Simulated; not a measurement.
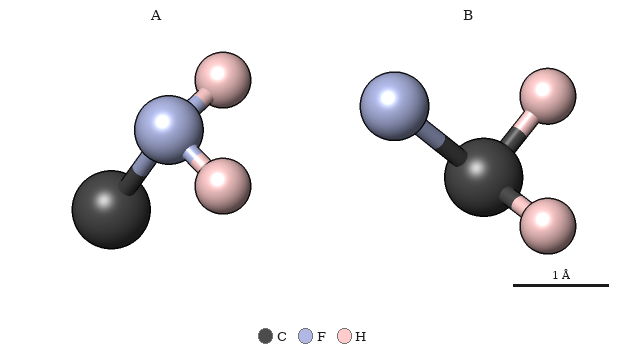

Two geometries of CH2F (charge −1), drawn at one scale. One is the start of a relaxation, the other its converged end. A ball-and-stick model, seen from a free direction.

The calculation used RKS PBE-D4/def2-SVPD. Set-up: force threshold 0.03 eV/Å; at most 250 steps.

Q: Which geometry has the lower energy?

A: Structure B is the relaxed one. The atom that moves furthest after the best rigid fit is the F atom (1.00 Å). Largest moves by element: F 1.00 Å, C 0.84 Å, H 0.52 Å. Some distances before and after: F–H 0.910 → 2.059 Å, C–H 1.897 → 1.134 Å, C–F 1.492 → 1.535 Å. New bonds form: C–H (1.90 → 1.13 Å). Bonds break: F–H (0.91 → 2.06 Å). Over 14 geometry steps the energy falls by 13.646 eV. The largest force component goes from 10 to 0.01 eV/Å.

Timing: the run behind this (4 atoms in its input) took 15 s (wall time) on 2 threads of Arm Neoverse N1. The host was shared with other jobs. The program was a development build.
